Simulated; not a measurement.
**GaN₂H₅: nudged elastic band**

- system: GaN₂H₅
- method: RKS BLYP-D4/def2-SVP

One setting was made poor on purpose. It belongs to a series of runs on one base structure; here: band between the two ends. Figures and captions count atoms from 1; the log counts them from 0 in places.

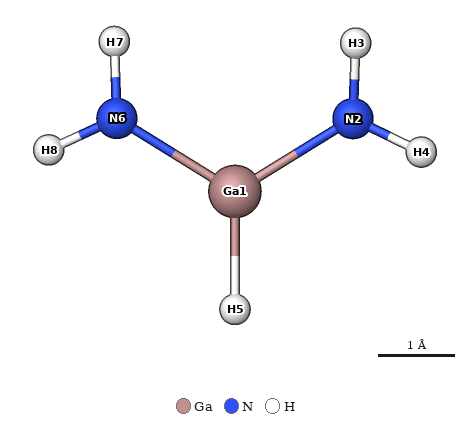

**Figure 1.** The structure as given in the input (ball-and-stick view, seen on its broad side; atoms are numbered from 1 in the order of the input). Sticks mark near contacts.

### Input file
```yaml
crystal:
  periodic: [false, false, false]
  atoms:
    - { symbol: Ga, position_ang: [0.495839, 0.179301, -0.08615] }
    - { symbol: "N", position_ang: [0.790608, -0.061751, 1.713122] }
    - { symbol: H, position_ang: [0.101097, -0.468225, 2.349046] }
    - { symbol: H, position_ang: [1.731232, -0.118004, 2.108018] }
    - { symbol: H, position_ang: [1.647005, 0.595599, -1.060559] }
    - { symbol: "N", position_ang: [-1.223112, -0.097715, -0.679345] }
    - { symbol: H, position_ang: [-2.021041, -0.225443, -0.053103] }
    - { symbol: H, position_ang: [-1.53073, 0.196236, -1.608329] }
basis:
  gaussian: { orbitals: def2-SVP }
hamiltonian:
  xc: blyp
  dispersion: d4
neb:
  order_check: false
  images: 5
  f_tol: 0.05
  max_iterations: 60
  initial_path: linear
  final_atoms:
    - { symbol: Ga, position_ang: [0.38066361, 0.64717586, -1.18878605] }
    - { symbol: "N", position_ang: [1.08286247, 0.09937953, 1.12791393] }
    - { symbol: H, position_ang: [0.43868409, 0.520993, 1.81318204] }
    - { symbol: H, position_ang: [1.06178002, -0.91898042, 1.28497197] }
    - { symbol: H, position_ang: [2.03118166, 0.42139859, 1.36662643] }
    - { symbol: "N", position_ang: [-1.30368009, -0.10303938, -0.65202206] }
    - { symbol: H, position_ang: [-1.60470744, -0.52252211, 0.23777421] }
    - { symbol: H, position_ang: [-2.09588632, -0.14440708, -1.30696048] }
```

Run on 2 threads of Arm Neoverse V1, 24 GiB of memory available, shared host.

Launched with:
```bash
dft run input.yaml --threads 2 --pin off --max-ram 3072MiB --backend cpu --events-out ev --progress --plain --runs-dir out
```

### The program's output
```
Engine: dft, aarch64-unknown-linux-gnu
Functional definition: BLYP
  parameter beta = 0.0042
  parameter a = 0.04918
  parameter b = 0.132
  parameter c = 0.2533
  parameter d = 0.349
  exchange = b88_x(beta = beta)
  correlation = lyp_c(a = a, b = b, c = c, d = d)
989 factors; their error is unknown
mean field evaluation 1: about -55413.0432 eV, gradient 9.9e1 eV
mean field evaluation 2: about -55312.6346 eV, gradient 1.9e2 eV
mean field evaluation 4: about -55431.4244 eV, gradient 1.5e1 eV
mean field evaluation 8: about -55431.9236 eV, gradient 1.3e-1 eV
mean field evaluation 16: about -55431.8773 eV, gradient 2.6e-4 eV
mean field -55431.87726414 eV, -2037.0839163814 hartree, gradient 6.5e-5 eV, S^2 0.000000; 0 other end points of the search recorded, 0 dependent functions left out
the calculation of the forces begins
reference -55431.87758825 eV, -2037.0839282919 hartree; 25, 25 occupied and 60, 60 virtual orbitals, 989 factors
989 factors; their error is unknown
mean field evaluation 32: about -55431.8642 eV, gradient 4.4e-3 eV
mean field -55431.86422838 eV, -2037.0834373258 hartree, gradient 2.5e-5 eV, S^2 0.000000; 0 other end points of the search recorded, 0 dependent functions left out
[... from here on the field's lines of each further geometry are left out, up to the last ...]
NEB iter   1: max|band force component| = 2.268e1 eV/Å  barrier→ = 6.1049 eV  barrier← = 6.1168 eV  Δτ_max = 0.1967 Å  (199 SCF iters)
NEB iter   2: max|band force component| = 2.210e0 eV/Å  barrier→ = 2.5729 eV  barrier← = 2.5848 eV  Δτ_max = 0.1985 Å  (173 SCF iters)
NEB iter   3: max|band force component| = 9.296e-1 eV/Å  barrier→ = 2.2193 eV  barrier← = 2.2311 eV  Δτ_max = 0.1972 Å  (164 SCF iters)
NEB iter   4: max|band force component| = 2.053e0 eV/Å  barrier→ = 2.1542 eV  barrier← = 2.1660 eV  Δτ_max = 0.0979 Å  (158 SCF iters)
NEB iter   5: max|band force component| = 5.507e-1 eV/Å  barrier→ = 2.0686 eV  barrier← = 2.0805 eV  Δτ_max = 0.2000 Å  (151 SCF iters)
NEB iter   6: max|band force component| = 6.211e-1 eV/Å  barrier→ = 1.6993 eV  barrier← = 1.7111 eV  Δτ_max = 0.0998 Å  (163 SCF iters)
NEB iter   7: max|band force component| = 7.407e-1 eV/Å  barrier→ = 1.5625 eV  barrier← = 1.5743 eV  Δτ_max = 0.0500 Å  (148 SCF iters)
NEB iter   8: max|band force component| = 1.570e0 eV/Å  barrier→ = 1.5281 eV  barrier← = 1.5399 eV  CI = image 2  Δτ_max = 0.0993 Å  (147 SCF iters)
NEB iter   9: max|band force component| = 1.740e0 eV/Å  barrier→ = 1.5689 eV  barrier← = 1.5808 eV  CI = image 2  Δτ_max = 0.1911 Å  (146 SCF iters)
NEB iter  10: max|band force component| = 1.859e0 eV/Å  barrier→ = 1.9073 eV  barrier← = 1.9191 eV  CI = image 2  Δτ_max = 0.2000 Å  (151 SCF iters)
NEB iter  11: max|band force component| = 2.452e0 eV/Å  barrier→ = 2.1471 eV  barrier← = 2.1589 eV  CI = image 2  Δτ_max = 0.1022 Å  (163 SCF iters)
NEB iter  12: max|band force component| = 5.416e-1 eV/Å  barrier→ = 2.1352 eV  barrier← = 2.1471 eV  CI = image 2  Δτ_max = 0.0534 Å  (147 SCF iters)
NEB iter  13: max|band force component| = 3.341e-1 eV/Å  barrier→ = 2.1285 eV  barrier← = 2.1404 eV  CI = image 2  Δτ_max = 0.0651 Å  (142 SCF iters)
NEB iter  14: max|band force component| = 7.856e-2 eV/Å  barrier→ = 2.1261 eV  barrier← = 2.1379 eV  CI = image 2  Δτ_max = 0.0167 Å  (145 SCF iters)
NEB iter  15: max|band force component| = 7.266e-2 eV/Å  barrier→ = 2.1255 eV  barrier← = 2.1374 eV  CI = image 2  Δτ_max = 0.0152 Å  (144 SCF iters)
the calculation of the forces begins
reference -55431.86374101 eV, -2037.0834194155 hartree; 25, 25 occupied and 60, 60 virtual orbitals, 989 factors
989 factors; their error is unknown
mean field evaluation 768: about -55429.7566 eV, gradient 1.7e-1 eV
mean field -55429.75663594 eV, -2037.0059847323 hartree, gradient 1.5e-5 eV, S^2 0.000000; 1 other end points of the search recorded, 0 dependent functions left out
the calculation of the forces begins
reference -55429.75694329 eV, -2037.0059960273 hartree; 25, 25 occupied and 60, 60 virtual orbitals, 989 factors
NEB iter  16: max|band force component| = 4.371e-2 eV/Å  barrier→ = 2.1253 eV  barrier← = 2.1371 eV  CI = image 2  Δτ_max = 0.0000 Å  (288 SCF iters)
```

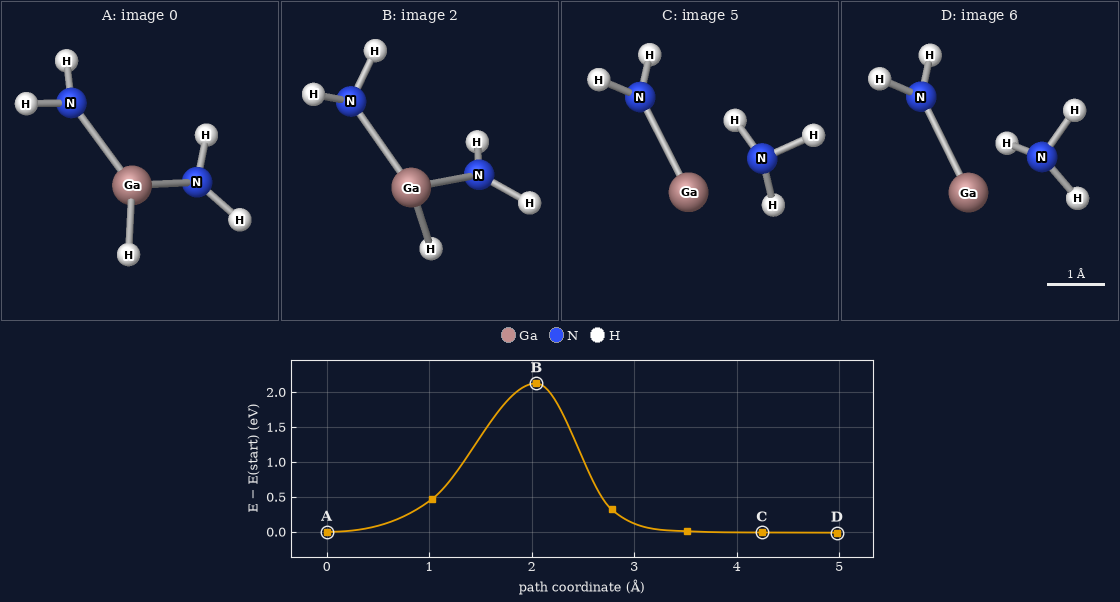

**Figure 2.** Images of the last band (counted from 0; ball-and-stick, seen at a tilt) above the energy along the path; the line is a cubic interpolation that uses the forces. The highest image is number 2, 2.125 eV above the start and 2.137 eV above the end (the climbing image); the end lies 0.012 eV below the start. The path is 4.98 Å long. The band converged in 16 iterations.

```
Total energy: -55430.01949891 eV, -2037.0156447684 hartree
Atom 0 at     0.383954    -0.133348    -0.616307 Å, force    -0.036400    -0.006680     0.001136 eV/Å
Atom 1 at     1.011451     0.089519     1.309987 Å, force     0.012141     0.005431    -0.017341 eV/Å
Atom 2 at     0.574155     0.436913     2.184207 Å, force    -0.003202     0.003178    -0.000378 eV/Å
Atom 3 at     1.944280    -0.285673     1.537404 Å, force    -0.004007    -0.002219    -0.001084 eV/Å
Atom 4 at     1.545639     0.889677     0.000967 Å, force     0.006993     0.003273     0.019821 eV/Å
Atom 5 at    -1.487945    -0.120898    -0.549032 Å, force     0.021065    -0.007273    -0.006399 eV/Å
Atom 6 at    -1.950620    -0.615776     0.224617 Å, force     0.002134     0.001323     0.002447 eV/Å
Atom 7 at    -2.030016    -0.260416    -1.409143 Å, force     0.001276     0.002967     0.001798 eV/Å
Dipole moment:    -0.103986    -0.164048     0.290442 e Å
this run last wrote the band of iteration 16 to [file]
```

### The last band as extended XYZ (Å, eV, eV/Å)
```
8
Properties=species:S:1:pos:R:3:forces:R:3 image=0 energy=-55432.14445
Ga    0.4958    0.1793   -0.0862   -0.0018  -0.0001   0.0025
N     0.7906   -0.0618    1.7131   -0.0012   0.0028  -0.0044
H     0.1011   -0.4682    2.3490   -0.0011  -0.0011   0.0010
H     1.7312   -0.1180    2.1080    0.0041  -0.0013   0.0016
H     1.6470    0.5956   -1.0606   -0.0017  -0.0004   0.0011
N    -1.2231   -0.0977   -0.6793    0.0050  -0.0006   0.0010
H    -2.0210   -0.2254   -0.0531   -0.0018   0.0004   0.0008
H    -1.5307    0.1962   -1.6083   -0.0016   0.0003  -0.0036
8
Properties=species:S:1:pos:R:3:forces:R:3 image=1 energy=-55431.68119
Ga    0.4026    0.1220   -0.1990   -0.1012   0.3370   0.4893
N     0.8289   -0.2028    1.5688   -0.1475  -0.2974   0.2914
H     0.3396    0.1808    2.3770   -0.1557  -0.2446   0.1945
H     1.8336   -0.2673    1.7527   -0.0102   0.2000   0.1266
H     1.7130    0.8075   -0.6424    0.1602  -0.0188  -1.0669
N    -1.3808   -0.0187   -0.6374    0.0949   0.0043   0.0401
H    -1.9525   -0.5421    0.0341    0.0061  -0.0275  -0.0530
H    -1.7935   -0.0795   -1.5711    0.1533   0.0470  -0.0221
8
Properties=species:S:1:pos:R:3:forces:R:3 image=2 energy=-55430.01919
Ga    0.3840   -0.1333   -0.6163   -0.0364  -0.0067   0.0011
N     1.0115    0.0895    1.3100    0.0121   0.0054  -0.0173
H     0.5742    0.4369    2.1842   -0.0032   0.0032  -0.0004
H     1.9443   -0.2857    1.5374   -0.0040  -0.0022  -0.0011
H     1.5456    0.8897    0.0010    0.0070   0.0033   0.0198
N    -1.4879   -0.1209   -0.5490    0.0211  -0.0073  -0.0064
H    -1.9506   -0.6158    0.2246    0.0021   0.0013   0.0024
H    -2.0300   -0.2604   -1.4091    0.0013   0.0030   0.0018
8
Properties=species:S:1:pos:R:3:forces:R:3 image=3 energy=-55431.82240
Ga    0.2571   -0.2590   -0.9958   -0.0917  -0.3709  -0.7544
N     1.1890    0.2299    1.1061    0.2267   0.2361  -0.2251
H     0.7422    0.5519    1.9846    0.0703   0.2439  -0.3388
H     2.0809   -0.2243    1.3457    0.0321  -0.0816  -0.0163
H     1.4404    1.0044    0.4389   -0.0224  -0.0098   1.1879
N    -1.5551   -0.2423   -0.4203   -0.0279  -0.1033   0.0090
H    -1.9375   -0.7029    0.4157   -0.0549   0.0863   0.0618
H    -2.2262   -0.3579   -1.1921   -0.1322  -0.0008   0.0759
8
Properties=species:S:1:pos:R:3:forces:R:3 image=4 energy=-55432.13570
Ga    0.1890   -0.2099   -1.2567   -0.0065  -0.0099  -0.0293
N     1.2070    0.3220    0.9487   -0.0120   0.0096  -0.0191
H     0.6305    0.3422    1.8042   -0.0251  -0.0173  -0.0191
H     2.0527   -0.2268    1.1627   -0.0077  -0.0105  -0.0061
H     1.5263    1.2875    0.7838    0.0259   0.0233   0.0518
N    -1.5099   -0.3984   -0.3920    0.0288  -0.0123  -0.0164
H    -1.7569   -0.5448    0.5952    0.0109   0.0398   0.0182
H    -2.3478   -0.5717   -0.9633   -0.0144  -0.0228   0.0199
8
Properties=species:S:1:pos:R:3:forces:R:3 image=5 energy=-55432.15354
Ga    0.0440    0.1870   -1.3341   -0.0008   0.0018  -0.0004
N     1.1706    0.4283    0.8672   -0.0005   0.0010  -0.0004
H     0.5043    0.5086    1.6498   -0.0011   0.0011  -0.0009
H     1.7848   -0.3728    1.0759   -0.0022  -0.0015   0.0003
H     1.7661    1.2683    0.8921    0.0023  -0.0007   0.0004
N    -1.4376   -0.5077   -0.3328    0.0007  -0.0004   0.0003
H    -1.5420   -0.7030    0.6717    0.0009  -0.0001   0.0001
H    -2.2993   -0.8087   -0.8072    0.0006  -0.0012   0.0005
8
Properties=species:S:1:pos:R:3:forces:R:3 image=6 energy=-55432.15630
Ga   -0.1873    0.4783   -1.2846   -0.0082  -0.0015  -0.0007
N     1.1347    0.5410    0.8151    0.0020   0.0015  -0.0021
H     0.5513    0.8574    1.6037   -0.0005  -0.0028  -0.0010
H     1.4806   -0.3991    1.0573   -0.0004  -0.0002   0.0049
H     1.9544    1.1629    0.7770    0.0021  -0.0006   0.0011
N    -1.3789   -0.6403   -0.2762    0.0013   0.0018   0.0027
H    -1.3286   -0.9819    0.6928    0.0004   0.0029  -0.0042
H    -2.2354   -1.0184   -0.7024    0.0033  -0.0010  -0.0007
```

### Results in brief

- outcome: converged
- highest image above the start: 2.125 eV
- highest image above the end: 2.137 eV
- wall time: 1.8 min (CPU time 3.4 min)
- peak memory: 0.12 GiB

### Notes

A deliberately poor setting: straight start. Whether the highest image is a saddle point, and of what order, was not checked.
